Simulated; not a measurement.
A series of calculations on SiN2H6S

**1. Relaxation**

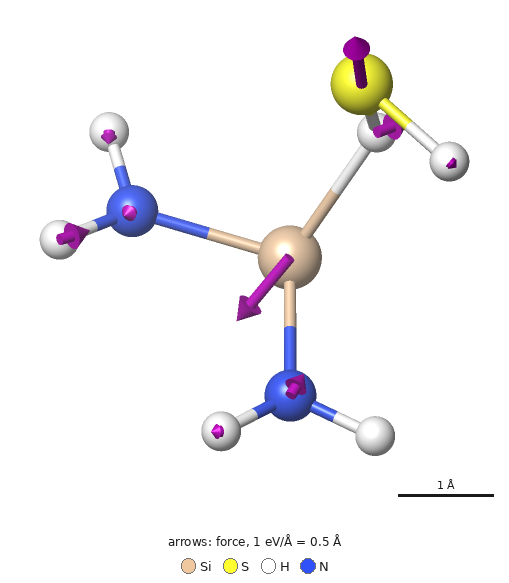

Starting geometry of SiN$_{2}$H$_{6}$S (started from a transition state, displaced along its imaginary mode) with the computed forces as purple arrows. The picture is a ball-and-stick view, seen at a tilt.

Level of theory: RKS PBE0-D4/def2-TZVP. Settings: force threshold 0.005 eV/Å; at most 200 steps.

Question: Is this structure relaxed? If not, where do the atoms go?

Answer: It isn't relaxed: the largest force vector, on the Si atom, is 1.87 eV/Å. The final displacements have little in common with the starting forces (cosine between the two patterns −0.08). Over 37 accepted moves (41 points after the start) the energy falls by 56.5 kJ/mol. Largest force component: 1.6 eV/Å at the start, 0.0026 eV/Å at the end. The line search rejected the trial steps at points 11, 22, 25, 35 of the run, counted from 0. The largest move after the best rigid fit is that of the S atom, 2.13 Å. By element the largest moves are S 2.13 Å, H 1.30 Å, Si 0.99 Å, N 0.75 Å. Near-neighbour distances that change, for instance: S–Si 2.840 → 3.852 Å, H–Si 1.786 → 2.767 Å, N–Si 1.728 → 1.709 Å, H–N 1.026 → 1.009 Å. Among the angles between lasting bonds that change: Si–N–H 117.7° → 120.4°, N–Si–N 104.1° → 101.4°.

**2. Relaxation**

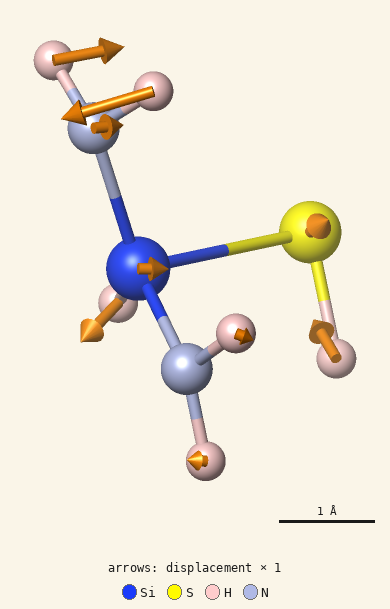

A relaxation of SiN$_{2}$H$_{6}$S (started from a transition state, displaced along its imaginary mode). The starting structure is drawn; orange arrows show the displacements, at their true length. The two geometries are superimposed by the best rigid fit.

A ball-and-stick model, seen from a free direction.

Computed with RKS PBE0-D4/def2-TZVP. Set-up: force threshold 0.005 eV/Å; at most 200 steps.

Describe the change and its energy.

An H atom moves most after the best rigid fit: 1.03 Å. By element the largest moves are H 1.03 Å, S 0.46 Å, N 0.37 Å, Si 0.34 Å. Among the contacts that change: S–Si 2.526 → 2.151 Å, H–Si 1.573 → 1.489 Å, H–S 1.361 → 1.343 Å, H–N 0.991 → 1.006 Å. Bond angles that change, for instance: S–Si–H 58.3° → 106.1°, H–Si–N 126.4° → 104.2°, S–Si–N 110.5° → 102.0°. Among other motions, groups turn about S–Si by about 50°. The energy falls by 207.3 kJ/mol in 21 accepted moves (25 points after the start). The largest force component goes from 2 to 0.0028 eV/Å. The line search rejected the trial steps at points 8, 13, 16, 19 of the run, counted from 0.

**3. Reaction**

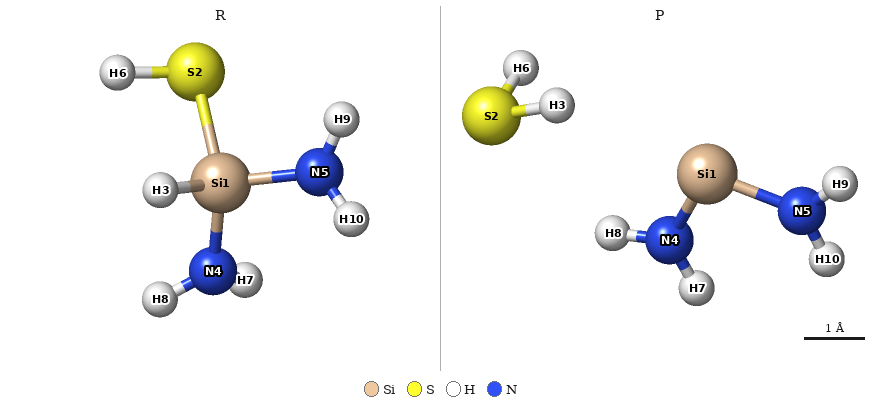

Reactant (R) and product (P) of one elementary step of SiN2H6S. The picture is a ball-and-stick view, seen from a free direction.

Stationary points at PBE0-D4/def2-TZVP, single-point energies with CCSD(T)/CBS, BHLYP-D4, wB97M-V (def2-TZVPP where no basis is named). The energies are electronic, without zero-point or thermal terms, and both ends are the minima reached downhill from the saddle, with any fragments still in contact. CCSD(T)/CBS stands for a frozen-core estimate: MP2 correlation extrapolated from def2-TZVPP and def2-QZVPP, CCSD(T) minus MP2 from the smaller set.

R:
```xyz
10

Si   -0.0839   -0.2937   -0.0060
S     1.7722   -0.8546   -0.9365
H    -0.7414   -1.5656    0.4006
N    -0.0670    0.6427    1.4214
N    -0.8010    0.6792   -1.2066
H     1.8783   -2.0026   -0.2486
H     0.3984    1.5366    1.4386
H    -0.0082    0.1812    2.3145
H    -0.7331    0.4435   -2.1819
H    -1.6141    1.2334   -0.9953
```

P:
```xyz
10

Si   -0.5746    0.0246   -0.6775
S     1.7345   -2.6153    0.9163
H     0.8648   -2.2546   -0.0518
N     0.0052    0.5789    0.8316
N    -1.5263    1.3560   -1.1838
H     2.7704   -2.0773    0.2548
H    -0.1837    1.4578    1.2892
H     0.6052   -0.0220    1.3767
H    -2.0133    1.3294   -2.0641
H    -1.6821    2.2227   -0.6911
```

Q: What is the transition state like, and how high is the barrier?

A: Counted by bonded pieces, R holds SiH₆SN₂ and P holds H₂S + SiH₄N₂. From R over the saddle to P, a bond forms: S2–H3 (2.93 → 1.76 → 1.35 Å). Bonds break: Si1–S2 (2.15 → 2.68 → 3.85 Å), Si1–H3 (1.49 → 1.60 → 2.77 Å). The saddle has one imaginary mode, 953i cm⁻¹. With CCSD(T)/CBS the barrier is 67.2 kcal/mol from R and 23.7 kcal/mol from P, and P lies 43.4 kcal/mol above R.

```tsv
level	barrier from R (kcal/mol)	barrier from P (kcal/mol)	P less R (kcal/mol)
CCSD(T)/CBS	67.2	23.7	43.4
BHLYP-D4	70.5	26.1	44.3
wB97M-V	67.7	26.4	41.3
```

Against CCSD(T)/CBS, wB97M-V comes closest on the barrier from R (+0.6 kcal/mol) and BHLYP-D4 misses most (+3.3 kcal/mol).

Saddle geometry:

```xyz
10

Si   -0.6332   -0.3211    0.1096
S     1.6026   -1.3847   -0.9248
H    -0.0029   -1.7299   -0.2974
N    -0.1165    0.5895    1.4446
N    -1.1186    0.7618   -1.1053
H     2.0598   -1.6577    0.3074
H     0.2245    1.5358    1.3789
H     0.1856    0.1360    2.2898
H    -1.5115    0.4061   -1.9609
H    -0.6895    1.6642   -1.2417
```

The saddle point in the same view, with dashed sticks for the bonds that form or break:

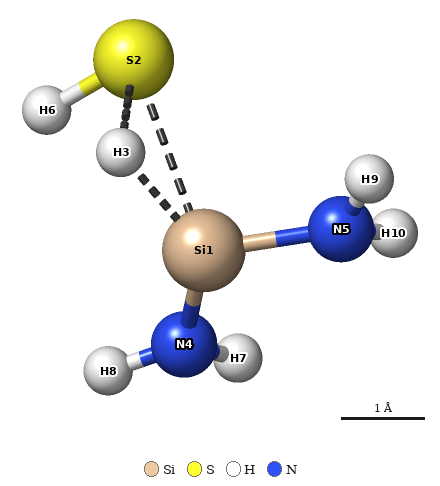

Wall-clock times with 10 atoms in the input, where recorded: BHLYP-D4/def2-TZVPP (3 runs), 3.2 to 3.5 s each; wB97M-V/def2-TZVPP (3 runs), 10 to 12 s each; PBE0-D4/def2-TZVP (2 runs), 97 s to 2.3 min each; PBE0-D4/def2-TZVP vibrational analysis (3 runs), 2.3 to 2.4 min each. They ran on 4 threads of Arm Neoverse N1. Launch command: `dft run in.yaml --threads 4 --pin off --events-out ev --progress --plain --max-ram 9574MiB`. This isn't a like-for-like benchmark. The hosts were shared, so the times are rough. The program was a development build.
